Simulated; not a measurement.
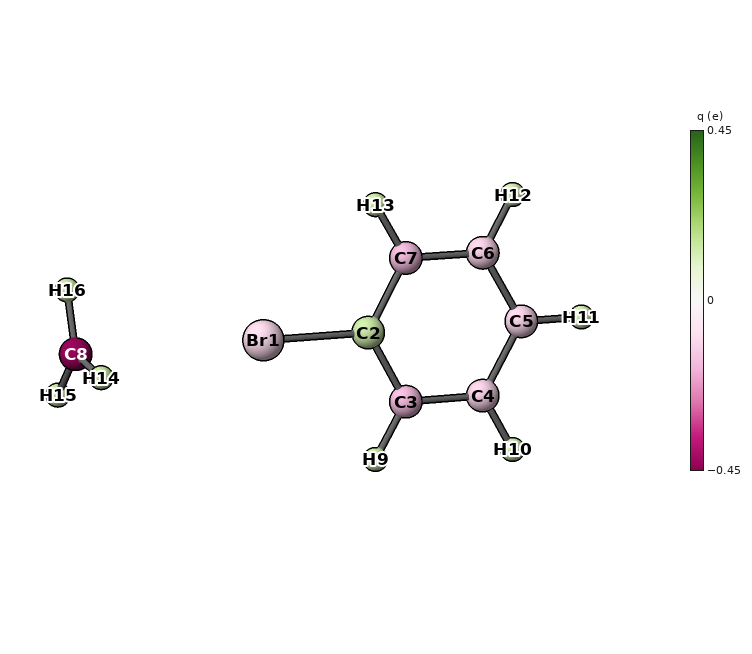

Atoms are coloured by their Mulliken charges. Charge 0, doublet. The computed structure is the end point of a PBE0-D4/def2-TZVP optimisation. Method: UKS PBE0-D4/def2-TZVP.

**Which atom carries the highest charge (most positive or least negative)?**

H14, H15, H16 (0.15 e).

**And the lowest?**

C8 (−0.43 e).

Give the Mulliken charges atom by atom.

```tsv
atom	value (e)
Br1	−0.10
C2	0.13
C3	−0.17
C4	−0.12
C5	−0.11
C6	−0.12
C7	−0.17
C8	−0.43
H9	0.13
H10	0.12
H11	0.12
H12	0.12
H13	0.13
H14	0.15
H15	0.15
H16	0.15
```

Mulliken values depend strongly on the basis set and can even reverse the polarity of a bond.

Run time: the PBE0-D4/def2-TZVP run behind this (16 atoms in its input) took 31 s on one NVIDIA H100 GPU, with 4 threads (processor not recorded). The GPU was shared, and the program was a development build.
